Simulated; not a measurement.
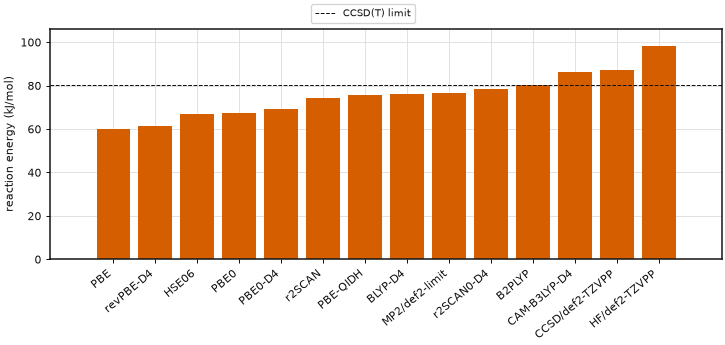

Electronic reaction energy of CH₇FGeO₂Si (CO[SiH](F)[O][GeH3]) + H₂S (S) → CH₅FOSSi (CO[SiH](F)S) + GeH₄O ([OH][GeH3]) (SMILES in brackets) at several levels (functionals in def2-TZVPP unless a basis is named), isolated molecules at PBE0-D4 triple-zeta geometries, minima by their frequencies, no zero-point or thermal terms. The line is frozen-core CCSD(T) at the basis limit (MP2 extrapolated from triple and quadruple zeta, plus CCSD(T) less MP2 in a smaller set). PBE-QIDH and B2PLYP hold a correlation term that converges slowly with the basis, so part of the distance to the limit is basis error. No dispersion term is added to PBE, HSE06, PBE0, r2SCAN, PBE-QIDH and B2PLYP. The distance of CCSD/def2-TZVPP to the limit includes basis error.

Question: What range do the values span, the line included?

Answer: From 60.1 kJ/mol (PBE) to 98.2 kJ/mol (HF/def2-TZVPP).

Question: What do zero-point energy and temperature add?

Answer: Zero-point change 6.2 kJ/mol; at 298.15 K and 1 bar the CCSD(T) limit plus thermal terms gives an enthalpy of reaction of 84.6 and a free energy of 82.9 kJ/mol (harmonic PBE0-D4 modes, ideal gas).

Known limits of this run: no scalar relativity up to krypton; outer-core shells are correlated without core-valence functions, which makes the correlated values less sure; one conformer of each flexible molecule.
